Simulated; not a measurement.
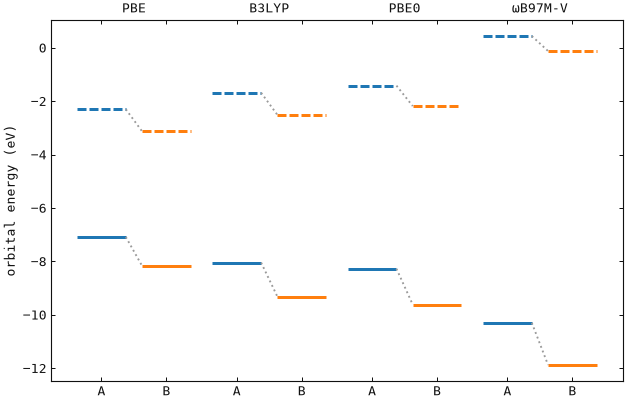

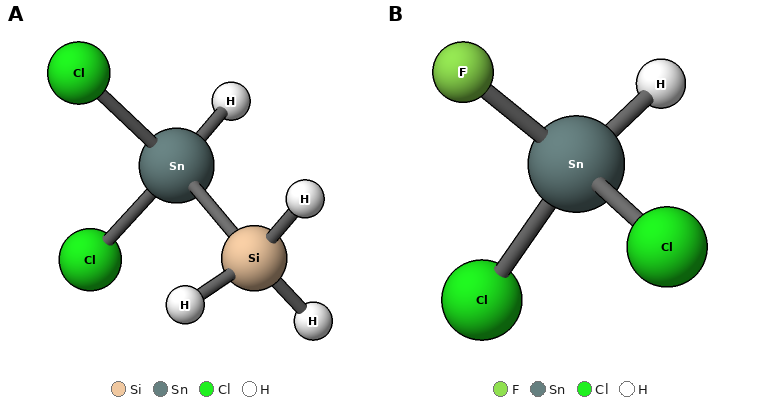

One change: A, SnSiH₄Cl₂ (SMILES [SiH3][SnH]([Cl])[Cl]), becomes B, SnHCl₂F (SMILES [F][SnH]([Cl])[Cl]). SiH₃ on Sn is replaced by F. HOMO (solid) and LUMO (dashed) computed in def2-TZVPP at PBE0-D4/def2-TZVP geometries, both minima by their frequencies, gas phase. Empty levels above zero depend strongly on the basis.

> What does the change do to HOMO and LUMO?

PBE: the HOMO falls by 1.08 eV, the LUMO falls by 0.82 eV, and the separation goes from 4.78 to 5.04 eV. B3LYP: the HOMO falls by 1.27 eV, the LUMO falls by 0.83 eV, and the separation goes from 6.36 to 6.81 eV. PBE0: the HOMO falls by 1.34 eV, the LUMO falls by 0.76 eV, and the separation goes from 6.86 to 7.44 eV. ωB97M-V: the HOMO falls by 1.58 eV, the LUMO falls by 0.56 eV, and the separation goes from 10.74 to 11.76 eV.

> Do the functionals agree on the effect?

They agree on the direction for both levels; the HOMO shift lies between −1.58 and −1.08 eV and the LUMO shift between −0.83 and −0.56 eV, while the separations themselves differ by up to 6.7 eV between functionals.

Known limits of this run: core potentials past krypton; spin-orbit coupling is left out, and with Sn it can shift these values.
